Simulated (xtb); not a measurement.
## Geometry relaxation, with input and output: AlPF₆ (part 1 of 3)

The run: geometry relaxation of AlPF₆ (Al(PF3)F3). Method and program: GFN2-xTB (xtb 6.7.1).

The geometry comes from this level: GFN2-xTB.

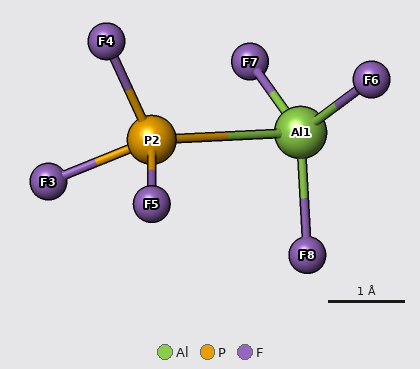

Figure 1. The starting structure (ball-and-stick view, seen at a tilt; atoms are numbered from 1 in the order of the input). Sticks mark near contacts. Bond lengths as drawn: Al–F 1.64 Å, Al–P 2.40 Å and F–P 1.57 Å.

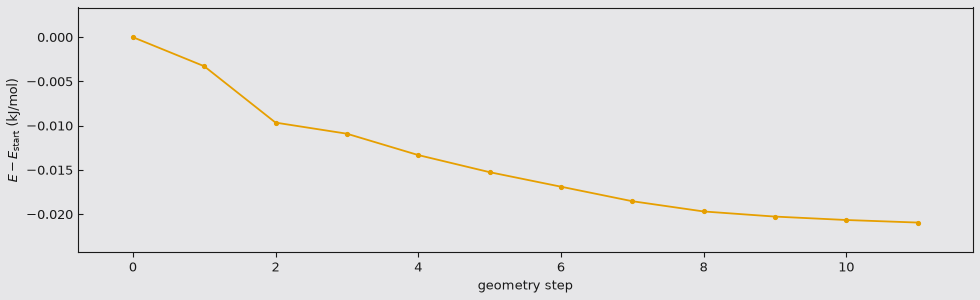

Figure 2. Progress of the relaxation, step by step (steps are counted from 0).

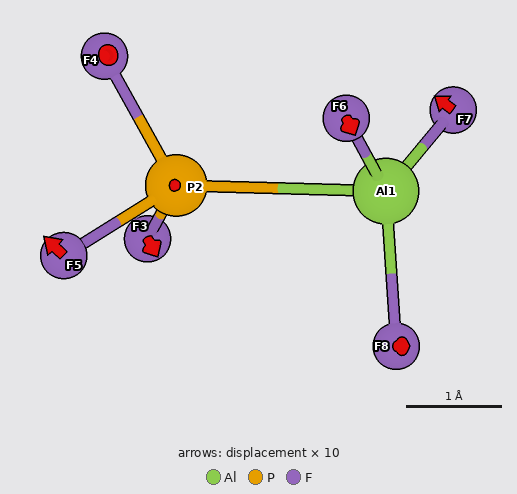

Figure 3. The starting structure with the displacements as red arrows, magnified 10 times (ball-and-stick view, seen at a tilt). The two geometries are laid on each other by the best rigid fit. After 11 geometry steps the energy has fallen by 0.02 kJ/mol. The largest move after the best rigid fit is that of F5, 0.031 Å. By element the largest moves are F 0.031 Å, P 0.010 Å, Al 0.003 Å. (Atoms are counted from 1 in the order of the input.)

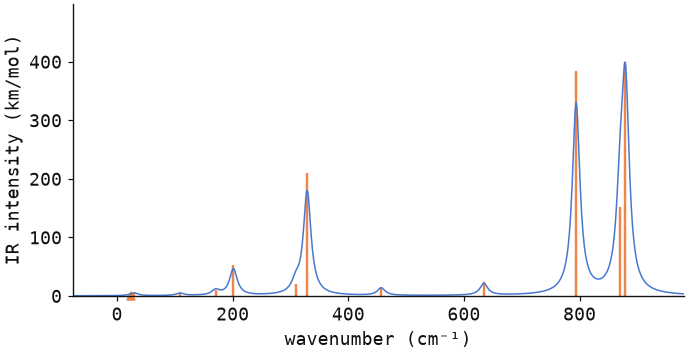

Figure 4. Harmonic infrared spectrum, unscaled: sticks (degenerate modes added up, dark ones marked on the axis) with a Lorentzian envelope of 16 cm⁻¹ full width, scaled to the tallest stick. 18 modes from 24 to 879 cm⁻¹, none imaginary. The strongest line is at 879 cm⁻¹ (399 km/mol).

The input that produced these results follows, with the program's output.

### The input (input.xyz)
```
8

Al    -0.003410     0.005830    -1.448070
P     -0.005290     0.000570     0.952220
F     -1.336550     0.083370     1.776590
F      0.755800     1.108600     1.761060
F      0.596640    -1.214530     1.739420
F      1.625920    -0.031520    -1.586410
F     -0.783670     1.435330    -1.604470
F     -0.849450    -1.387650    -1.590330
```

Launch command:
```bash
xtb input.xyz --uhf 0 --gfn 2 --ohess vtight --parallel 1 > xtb.out 2> xtb.err
```

### What the program printed
```
* xtb version 6.7.1
   ID    Z sym.   atoms
    1   13 Al     1
    2   15 P      2
    3    9 F      3-8

           -------------------------------------------------
          |                Calculation Setup                |
           -------------------------------------------------

          program call               : xtb input.xyz --uhf 0 --gfn 2 --ohess vtight --parallel 1
          coordinate file            : input.xyz
          omp threads                :                     1

           -------------------------------------------------
          |                 G F N 2 - x T B                 |
           -------------------------------------------------

      * Hamiltonian:
        H0-scaling (s, p, d)           1.850000    2.230000    2.230000
        zeta-weighting                 0.500000
      * Dispersion:
        s8                             2.700000
        a1                             0.520000
        a2                             5.000000
        s9                             5.000000
      * Repulsion:
        kExp                           1.500000    1.000000
        rExp                           1.000000
      * Coulomb:
        alpha                          2.000000
        third order                    shell-resolved
        anisotropic                    true
        a3                             3.000000
        a5                             4.000000
        cn-shift                       1.200000
        cn-exp                         4.000000
        max-rad                        5.000000

          ...................................................
          :                      SETUP                      :
          :.................................................:
          :  # basis functions                  44          :
          :  # atomic orbitals                  42          :
          :  # shells                           18          :
          :  # electrons                        50          :
          :  max. iterations                   250          :
          :  Hamiltonian                  GFN2-xTB          :
          :  restarted?                      false          :
          :  GBSA solvation                  false          :
          :  PC potential                    false          :
          :  electronic temp.          300.0000000     K    :
          :  accuracy                    1.0000000          :
          :  -> integral cutoff          0.2500000E+02      :
          :  -> integral neglect         0.1000000E-07      :
          :  -> SCF convergence          0.1000000E-05 Eh   :
          :  -> wf. convergence          0.1000000E-03 e    :
          :  Broyden damping             0.4000000          :
          :  net charge                          0          :
          :  unpaired electrons                  0          :
          ...................................................

 iter      E             dE          RMSdq      gap      omega  full diag
   1    -32.3889277 -0.323889E+02  0.120E+01    6.79       0.0  T
   2    -32.4419492 -0.530215E-01  0.922E+00    7.10       1.0  T
   3    -32.4605792 -0.186300E-01  0.445E+00    7.13       1.0  T
   4    -32.4609847 -0.405451E-03  0.185E+00    6.94       1.0  T
   5    -32.4618950 -0.910313E-03  0.580E-01    6.88       1.0  T
   6    -32.4619354 -0.403973E-04  0.101E-01    6.90       1.0  T
   7    -32.4619351  0.307187E-06  0.377E-02    6.92       1.0  T
   8    -32.4619365 -0.146895E-05  0.233E-02    6.92       1.5  T
   9    -32.4619384 -0.188408E-05  0.123E-03    6.92      28.7  T
  10    -32.4619384 -0.625896E-08  0.971E-04    6.92      36.4  T
  11    -32.4619384 -0.694335E-09  0.114E-04    6.92     309.4  T

   *** convergence criteria satisfied after 11 iterations ***

         #    Occupation            Energy/Eh            Energy/eV
      -------------------------------------------------------------
         1        2.0000           -0.9188413             -25.0029
       ...           ...                  ...                  ...
        19        2.0000           -0.5322861             -14.4842
        20        2.0000           -0.5321284             -14.4800
        21        2.0000           -0.5306065             -14.4385
        22        2.0000           -0.5193213             -14.1315
        23        2.0000           -0.5191952             -14.1280
        24        2.0000           -0.5145911             -14.0027
        25        2.0000           -0.5129088             -13.9570 (HOMO)
        26                         -0.2585139              -7.0345 (LUMO)
        27                         -0.2581516              -7.0247
        28                         -0.1957369              -5.3263
        29                         -0.0490331              -1.3343
        30                         -0.0489254              -1.3313
       ...                                ...                  ...
        42                          1.4959063              40.7057
      -------------------------------------------------------------
                  HL-Gap            0.2543950 Eh            6.9224 eV
             Fermi-level           -0.3857113 Eh          -10.4957 eV

 SCC (total)                   0 d,  0 h,  0 min,  0.017 sec
 SCC setup                      ...        0 min,  0.000 sec (  0.790%)
 Dispersion                     ...        0 min,  0.000 sec (  0.270%)
 classical contributions        ...        0 min,  0.000 sec (  0.124%)
 integral evaluation            ...        0 min,  0.003 sec ( 15.663%)
 iterations                     ...        0 min,  0.008 sec ( 50.107%)
 molecular gradient             ...        0 min,  0.005 sec ( 31.446%)
 printout                       ...        0 min,  0.000 sec (  1.420%)

         :::::::::::::::::::::::::::::::::::::::::::::::::::::
         ::                     SUMMARY                     ::
         :::::::::::::::::::::::::::::::::::::::::::::::::::::
         :: total energy             -32.384018383362 Eh    ::
         :: gradient norm              0.001001285975 Eh/a0 ::
         :: HOMO-LUMO gap              6.922439982184 eV    ::
         ::.................................................::
         :: SCC energy               -32.461932961568 Eh    ::
         :: -> isotropic ES            0.131008762077 Eh    ::
         :: -> anisotropic ES          0.008578645873 Eh    ::
         :: -> anisotropic XC         -0.008116808277 Eh    ::
         :: -> dispersion             -0.005194394665 Eh    ::
         :: repulsion energy           0.077914578206 Eh    ::
         :: add. restraining           0.000000000000 Eh    ::
         :: total charge               0.000000000000 e     ::
         :::::::::::::::::::::::::::::::::::::::::::::::::::::

      -----------------------------------------------------------
     |                   =====================                   |
     |                        A N C O P T                        |
     |                   =====================                   |
     |               Approximate Normal Coordinate               |
     |                Rational Function Optimizer                |
      -----------------------------------------------------------
      -----------------------------------------------------------
     |                   =====================                   |
     |                        A N C O P T                        |
     |                   =====================                   |
     |               Approximate Normal Coordinate               |
     |                Rational Function Optimizer                |
      -----------------------------------------------------------

          ...................................................
          :                      SETUP                      :
          :.................................................:
          :   optimization level         verytight          :
          :   max. optcycles                   200          :
          :   ANC micro-cycles                  20          :
          :   degrees of freedom                18          :
          :.................................................:
          :   RF solver                   davidson          :
          :   write xtbopt.log                true          :
          :   linear?                        false          :
          :   energy convergence         0.1000000E-06 Eh   :
          :   grad. convergence          0.2000000E-03 Eh/α :
          :   maxmium RF displ.          1.0000000          :
          :   Hlow (freq-cutoff)         0.1000000E-01      :
          :   Hmax (freq-cutoff)         5.0000000          :
          :   S6 in model hess.         20.0000000          :
          ...................................................

generating ANC from exact Hessian ...
Using Lindh-Hessian (1995)
 Shifting diagonal of input Hessian by    8.3803056254285017E-003
 Lowest  eigenvalues of input Hessian
    0.000000    0.000000    0.000000    0.000000    0.000000    0.000000
    0.010000    0.010729    0.010764    0.015671    0.016452    0.016485
    0.066350    0.195051    0.195260    0.218283    0.218807    0.309031
 Highest eigenvalues
    0.733055    1.752568    1.875581    1.876313    1.906029    1.909213

........................................................................
.............................. CYCLE    1 ..............................
........................................................................

 iter      E             dE          RMSdq      gap      omega  full diag
   1    -32.4619384 -0.324619E+02  0.743E-05    6.92       0.0  T
   2    -32.4619384 -0.230926E-11  0.540E-05    6.92     655.0  T
   3    -32.4619384  0.355271E-13  0.116E-05    6.92    3036.6  T
     SCC iter.                  ...        0 min,  0.003 sec
     gradient                   ...        0 min,  0.006 sec
 * total energy  :   -32.3840184 Eh     change       -0.3424816E-11 Eh
   gradient norm :     0.0010011 Eh/α   predicted     0.0000000E+00 (-100.00%)
   displ. norm   :     0.0210399 α      lambda       -0.5570626E-05
   maximum displ.:     0.0121028 α      in ANC's #4, #7, #1, ...

........................................................................
.............................. CYCLE    2 ..............................
........................................................................

 iter      E             dE          RMSdq      gap      omega  full diag
   1    -32.4616582 -0.324617E+02  0.500E-02    6.92       0.0  T
   2    -32.4616587 -0.512427E-06  0.268E-02    6.93       1.3  T
   3    -32.4616587 -0.484020E-07  0.100E-02    6.93       3.5  T
   4    -32.4616587 -0.526281E-08  0.342E-03    6.93      10.3  T
   5    -32.4616587 -0.197858E-08  0.175E-03    6.93      20.2  T
   6    -32.4616587 -0.415135E-09  0.271E-04    6.93     130.6  T
   7    -32.4616587 -0.491696E-11  0.294E-05    6.93    1203.0  T
     SCC iter.                  ...        0 min,  0.005 sec
     gradient                   ...        0 min,  0.006 sec
 * total energy  :   -32.3840196 Eh     change       -0.1226507E-05 Eh
   gradient norm :     0.0011282 Eh/α   predicted    -0.2786260E-05 ( 127.17%)
   displ. norm   :     0.0097734 α      lambda       -0.2943457E-05
   maximum displ.:     0.0066133 α      in ANC's #1, #7, #3, ...

........................................................................
.............................. CYCLE    3 ..............................
........................................................................

 iter      E             dE          RMSdq      gap      omega  full diag
   1    -32.4617256 -0.324617E+02  0.229E-02    6.93       0.0  T
   2    -32.4617260 -0.396281E-06  0.149E-02    6.92       2.4  T
   3    -32.4617260 -0.188173E-07  0.101E-02    6.92       3.5  T
   4    -32.4617260 -0.522633E-08  0.125E-03    6.92      28.2  T
   5    -32.4617260 -0.525745E-09  0.603E-04    6.92      58.6  T
   6    -32.4617260 -0.587690E-10  0.145E-04    6.92     244.1  T
     SCC iter.                  ...        0 min,  0.005 sec
     gradient                   ...        0 min,  0.006 sec
 * total energy  :   -32.3840221 Eh     change       -0.2442815E-05 Eh
   gradient norm :     0.0002645 Eh/α   predicted    -0.1473365E-05 ( -39.69%)
   displ. norm   :     0.0152221 α      lambda       -0.1168951E-05
   maximum displ.:     0.0101838 α      in ANC's #1, #4, #3, ...

........................................................................
.............................. CYCLE    4 ..............................
........................................................................
```

Timing: the xtb run behind this (8 atoms in its input) needed 0.73 s (wall time) on one thread of Intel Xeon Platinum 8259CL (Skylake/Cascade Lake). The host was shared with other jobs.
